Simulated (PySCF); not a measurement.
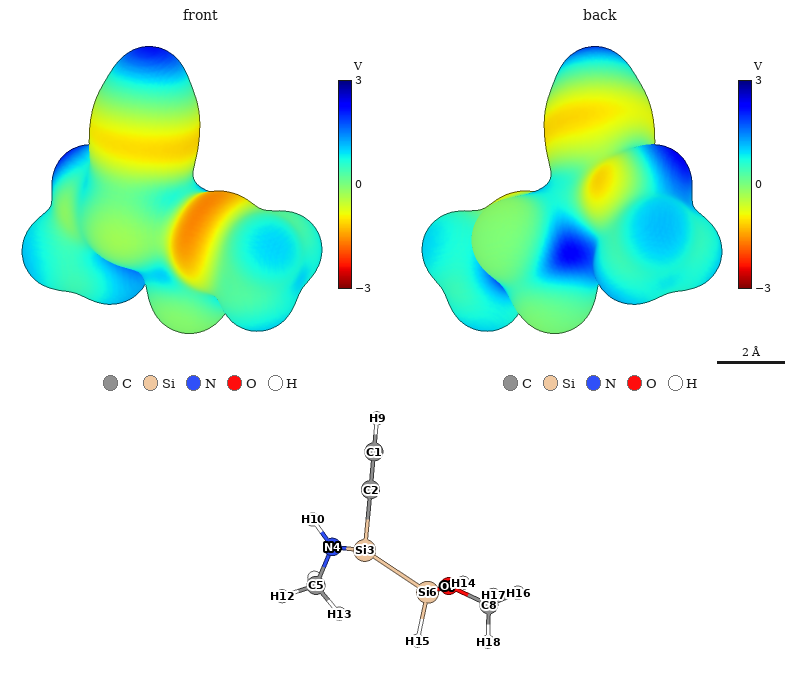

The picture shows: C4H10NOSi2 (SMILES C#C[Si](NC)[SiH2]OC) (doublet). The electrostatic potential painted on the density surface at 0.004 e/bohr³, seen from the front and from behind; the colour scale runs from red (negative) to blue (positive). The bare structure is drawn below in the same view.

Geometry: GFN2-xTB.

All numbers below come from UKS B3LYP, pcH-1 on C H N O Si, non-relativistic, mean-field spin-orbit, GIAO (PySCF 2.14.0, density-fitted response routines).

```tsv
atom	x (Å)	y (Å)	z (Å)
C	-0.6661	3.5333	-0.3981
C	-0.7435	2.3556	-0.1486
Si	-0.7228	0.6072	0.4683
N	-2.2847	0.0678	-0.0603
C	-2.8219	-1.2374	0.2100
Si	0.8533	-0.8421	-0.2977
O	2.1021	0.0018	0.3201
C	3.4414	-0.3467	0.2508
H	-0.6230	4.5516	-0.6622
H	-3.0089	0.7538	-0.2038
H	-3.4597	-1.5640	-0.6157
H	-3.4170	-1.2631	1.1307
H	-2.0029	-1.9471	0.3118
H	1.1475	-1.1874	-1.7056
H	0.7800	-2.1705	0.3515
H	3.7797	-0.3983	-0.7879
H	4.0223	0.4116	0.7771
H	3.6155	-1.3199	0.7187
```

### Describe the electrostatic potential map.

The most negative region (about −1.6 V) lies over O7, the most positive (about +2.2 V) over Si6 and H10. O7 is a likely acceptor of a hydrogen bond.

The PySCF run behind this (18 atoms in its input) took 2.1 min of wall time on one thread of Arm Neoverse V2, with a peak memory of 1.1 GiB. The host was shared, so the time is rough.
